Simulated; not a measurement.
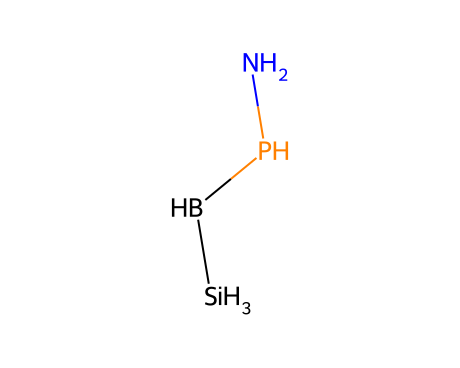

Simulated data, not a measurement (program: the program).

Question: Transcribe the drawing into SMILES.

Answer: NPB[SiH3]

Question: What is the molecular formula?

Answer: BH7NPSi.

Question: An optimisation with PBE-D4/def2-SVP gave a structure of which point group?

Answer: C1. Other conformers may differ.

Time and hardware: the run behind this (11 atoms in its input) needed 29 s of wall time on 2 threads of Arm Neoverse V1. The host was shared, so the time is rough. The program was a development build.
